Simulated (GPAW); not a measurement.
# Across a slab of BaS

BaS (space group Fm3̄m, No. 225), with a = 6.444 Å. An unrelaxed 12.9 Å thick slab with its faces normal to [001] was run with PBE in GPAW. The curves are averages over planes parallel to the faces: above, the electron density less that of free spherical atoms; below, what this does to the electrostatic potential. Grey lines mark the atomic planes; the vacuum lies on both sides.

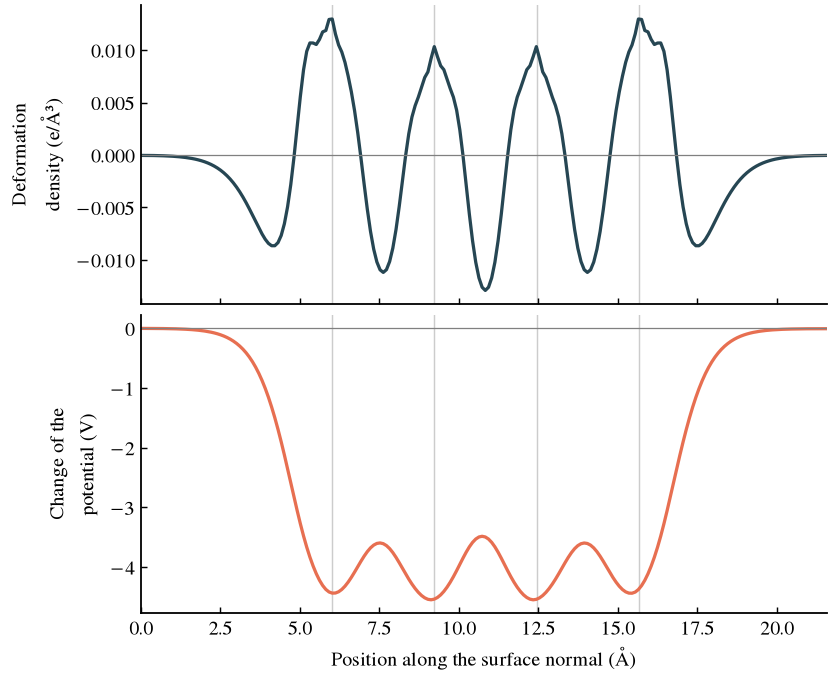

Averaged over the slab the potential changes by −4.04 V. Superposed free atoms alone have a mean inner potential of 15.93 V, so the slab comes to 11.89 V. The inner potential measures how far the electron clouds reach out, and bonding draws them in.

Unless a measurement is named, the values are calculated.

Run times and hardware (GPAW, PBE, BaS, cutoff 450 eV), all on 4 MPI ranks of Arm Neoverse V1, shared host:

| run | atoms | k-mesh | wall time |
| --- | --- | --- | --- |
| SCF and density | 2 | 5×5×5 | 5.1 s |
| slab of the crystal | – | 3×3×1 | 35 s |
